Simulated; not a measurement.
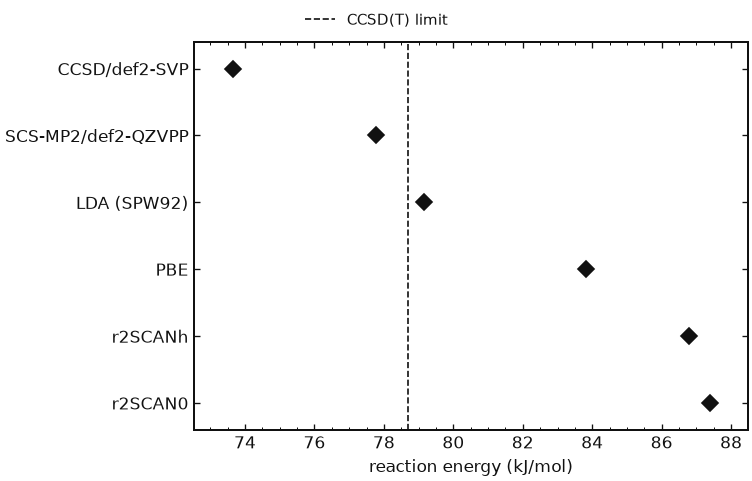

Electronic reaction energy of C₂H₇BSi (CB1C[SiH2]1) + BSiNH₅Cl (BN[SiH2]Cl) → CH₇BClNSi (BN(C)[SiH2]Cl) + CH₅BSi (B1C[SiH2]1) (SMILES in brackets) at several levels (functionals in def2-TZVPP unless a basis is named), isolated molecules at PBE0-D4 triple-zeta geometries, minima by their frequencies, no zero-point or thermal terms. The line is frozen-core CCSD(T) at the basis limit (MP2 extrapolated from triple and quadruple zeta, plus CCSD(T) less MP2 in a smaller set). The distance of CCSD/def2-SVP and SCS-MP2/def2-QZVPP to the limit includes basis error.

Q: What range do the values span, the line included?

A: From 73.6 kJ/mol (CCSD/def2-SVP) to 87.4 kJ/mol (r2SCAN0).

Q: What do zero-point energy and temperature add?

A: Zero-point change 0.4 kJ/mol; at 298.15 K and 1 bar the CCSD(T) limit plus thermal terms gives an enthalpy of reaction of 77.7 and a free energy of 82.9 kJ/mol (harmonic PBE0-D4 modes, ideal gas).

Caveats: one conformer of each flexible molecule.
